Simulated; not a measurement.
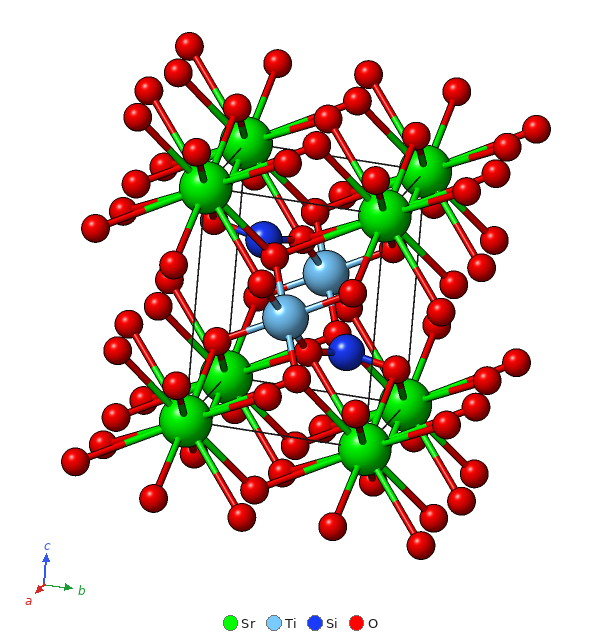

Structure drawing (ball-and-stick), viewed slightly off an axis. The edges of the cell (the run's own, in a reduced setting) are marked. Some atoms of the next cells are drawn as well.

```
CELL_PARAMETERS angstrom
-5.28406 -0.00166 0.01494
2.64059 -4.57747 -0.01147
2.62626 1.53196 5.71161
ATOMIC_POSITIONS crystal
Sr 0.99242 0.99942 0.99604
Ti 0.99536 0.50125 0.49970
Si 0.53395 0.75993 0.29474
Si 0.46625 0.23814 0.70131
O 0.21914 0.63759 0.29667
O 0.65045 0.57159 0.29410
O 0.72015 0.07967 0.29506
O 0.78843 0.37039 0.70633
O 0.33546 0.42390 0.69973
O 0.29181 0.91976 0.71148
```

The calculation used an electronic-structure code, DFT, PAW plane waves, BLYP+U, with an energy cutoff of 420 eV, k-points about 0.37 Å⁻¹ apart, tetrahedron occupations, U_eff = 6.79 eV on Ti d, no spin polarisation.

> Give the Bader charge of each element.

Sr +1.63 e; Ti +1.89 e; Si +3.18 e; O -1.65 e.

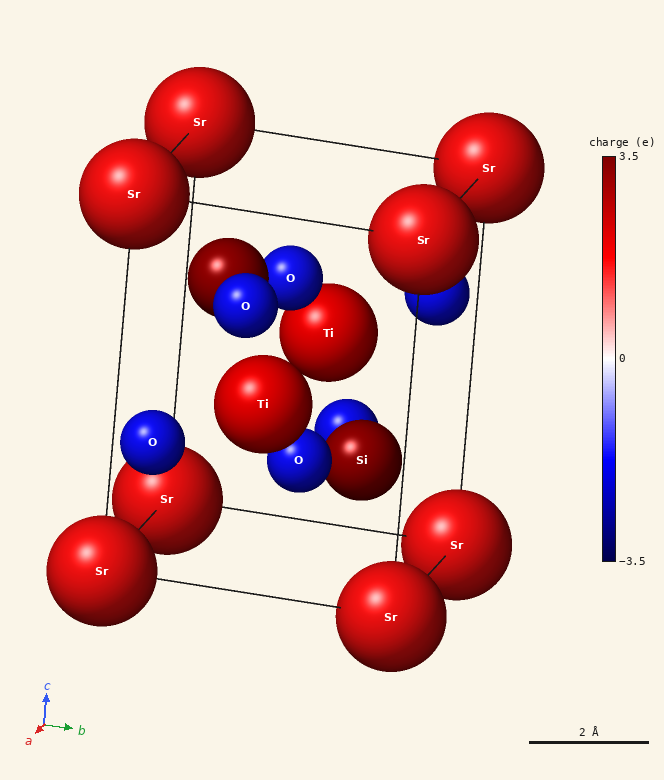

The atoms coloured by those charges.

About the cell: it is a generated cell, made by substituting some atoms of a known structure, with the atoms shaken, and it is unrelaxed. A calculation with the program used it as input.

Cost: the run behind this (10 atoms in its input) needed 72 s of wall time on 2 threads (processor not recorded). The program was a development build.
